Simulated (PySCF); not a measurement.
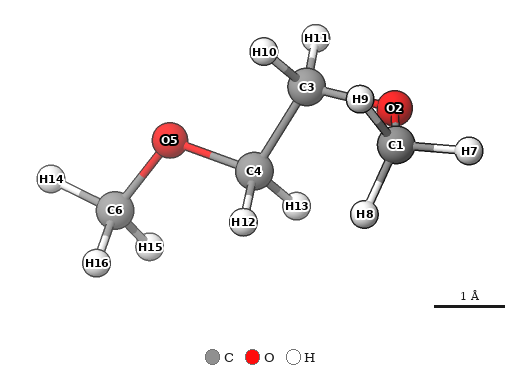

The input geometry (ball-and-stick view, seen at a tilt; atoms are numbered from 1 in the order of the input).

**C₄H₁₀O₂: NMR shielding calculation**

- system: C₄H₁₀O₂, SMILES COCCOC
- method: GIAO wB97X-D/pcSseg-1 NMR shielding, non-relativistic, IEF-PCM chloroform (PySCF 2.14.0)

The geometry comes from this level: PBE0-D3(BJ)/def2-SVP. Figures and captions count atoms from 1; the log counts them from 0 in places.

## The input
```
{"job": {"xc": "wB97X-D", "basis": "pcSseg-1", "solvent": "chloroform", "kind": "nmr", "pop": false}, "charge": 0, "multiplicity": 1}
C      2.673919    -0.027661     0.079944
O      1.787355     0.140645    -0.982843
C      0.627375     0.855530    -0.676479
C     -0.422719     0.015736     0.031796
O     -1.544069     0.820252     0.229726
C     -2.603147     0.168975     0.853674
H      3.585825    -0.496683    -0.317467
H      2.275383    -0.680933     0.880227
H      2.951420     0.941487     0.541102
H      0.850137     1.748839    -0.059144
H      0.201006     1.212927    -1.626634
H     -0.035915    -0.366110     1.000137
H     -0.660458    -0.871379    -0.590942
H     -3.431064     0.885303     0.953788
H     -2.960211    -0.700377     0.266770
H     -2.330710    -0.195826     1.864897
```

The first line tells a small driver script what to run in PySCF; the rest is the geometry in Å.

Machine: 1 CPU thread, shared host.

Command:
```bash
OMP_NUM_THREADS=1 python <driver script> task.json out
```

## The program's output
```
coarse grid: 12720 points
cycle   1  E = -308.5695629252  dE =  7.743e-01  |g| = 7.371e-01  |ddm| = 3.207e+00
cycle   2  E = -308.5581150804  dE =  1.145e-02  |g| = 8.162e-01  |ddm| = 8.846e-01
cycle   3  E = -308.6652954171  dE = -1.072e-01  |g| = 4.025e-02  |ddm| = 4.610e-01
cycle   4  E = -308.6656198171  dE = -3.244e-04  |g| = 7.737e-03  |ddm| = 2.998e-02
cycle   5  E = -308.6656354057  dE = -1.559e-05  |g| = 2.002e-03  |ddm| = 9.533e-03
cycle   6  E = -308.6656363904  dE = -9.847e-07  |g| = 5.908e-04  |ddm| = 2.103e-03
final grid: 120968 points
cycle   7  E = -308.7244369538  dE = -1.649e-04  |g| = 4.546e-03  |ddm| = 3.576e-02
cycle   8  E = -308.7244397493  dE = -2.796e-06  |g| = 4.016e-03  |ddm| = 6.797e-03
cycle   9  E = -308.7244423625  dE = -2.613e-06  |g| = 6.951e-04  |ddm| = 2.401e-03
cycle  10  E = -308.7244424759  dE = -1.135e-07  |g| = 2.358e-04  |ddm| = 1.002e-03
cycle  11  E = -308.7244424904  dE = -1.448e-08  |g| = 4.259e-05  |ddm| = 2.783e-04
cycle  12  E = -308.7244424912  dE = -7.652e-10  |g| = 1.263e-05  |ddm| = 9.952e-05
```

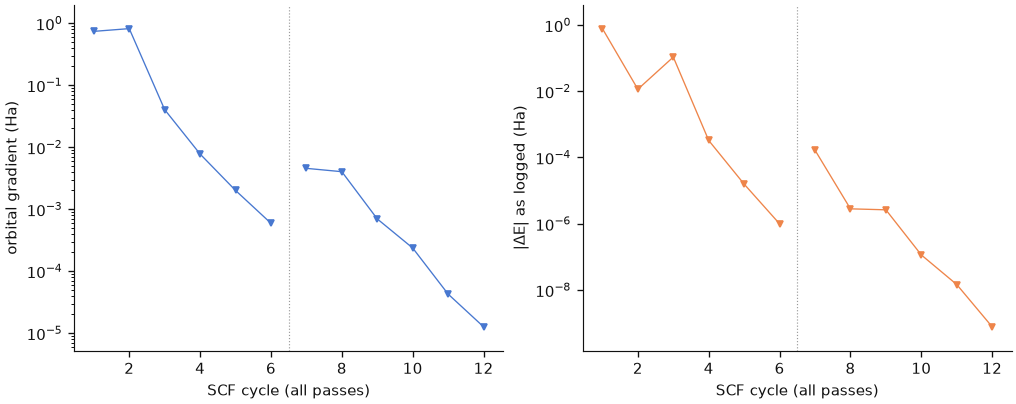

Convergence of the self-consistent field: orbital gradient and size of the energy change against the SCF cycle. The dotted line marks the change from a coarse to the final integration grid. The first 6 cycles use a coarse grid, the final grid takes over at cycle 7, and the field converges after 12 cycles in all.

```
converged SCF energy = -308.7244424912

GIAO shielding tensors (ppm)
atom      isotropic    diamagn.    paramagn.     s11        s22        s33       span
  0 C      125.653     244.210    -118.558     89.895    105.413    181.650     91.754
  1 O      333.364     395.693     -62.329    305.209    326.151    368.732     63.524
  2 C      113.200     246.319    -133.119     82.348     93.062    164.191     81.843
  3 C      115.651     249.877    -134.226     82.276     97.291    167.385     85.109
  4 O      331.797     397.686     -65.889    311.253    321.651    362.486     51.233
  5 C      125.115     242.688    -117.572     95.103     97.677    182.565     87.462
  6 H       27.726      27.402       0.324     23.923     25.294     33.959     10.036
  7 H       27.967      30.391      -2.423     23.564     26.657     33.680     10.116
  8 H       28.339      28.408      -0.068     24.978     25.965     34.075      9.097
  9 H       28.301      31.463      -3.161     24.612     29.129     31.163      6.551
 10 H       27.648      30.217      -2.569     23.284     28.137     31.523      8.239
 11 H       27.808      33.337      -5.529     23.936     27.627     31.860      7.924
 12 H       28.354      32.746      -4.392     25.141     28.281     31.641      6.501
 13 H       27.657      27.164       0.493     23.734     25.164     34.072     10.338
 14 H       28.142      28.537      -0.395     24.538     25.708     34.180      9.642
 15 H       28.130      28.728      -0.598     24.525     25.785     34.079      9.554
```

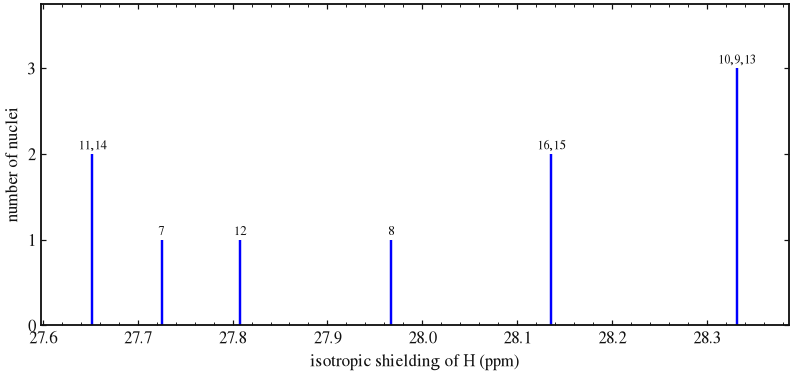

Isotropic shieldings of the hydrogen nuclei in this fixed geometry, labelled by atom number; shielding grows to the right, so chemical shift grows to the left. The least shielded is H11 (27.6 ppm), the most shielded H13 (28.4 ppm).

## Key numbers

```csv
quantity,value
outcome,converged
total energy,−308.724442 hartree
HOMO,−9.28 eV
LUMO,3.50 eV
dipole moment,2.19 D
"isotropic shielding, C",113.2 to 125.7 ppm
"isotropic shielding, O",331.8 to 333.4 ppm
"isotropic shielding, H",27.6 to 28.4 ppm
wall time,11 s
peak memory,0.99 GiB
```

Hardware used: one thread of AMD EPYC 9B45. The machine was shared with other jobs.
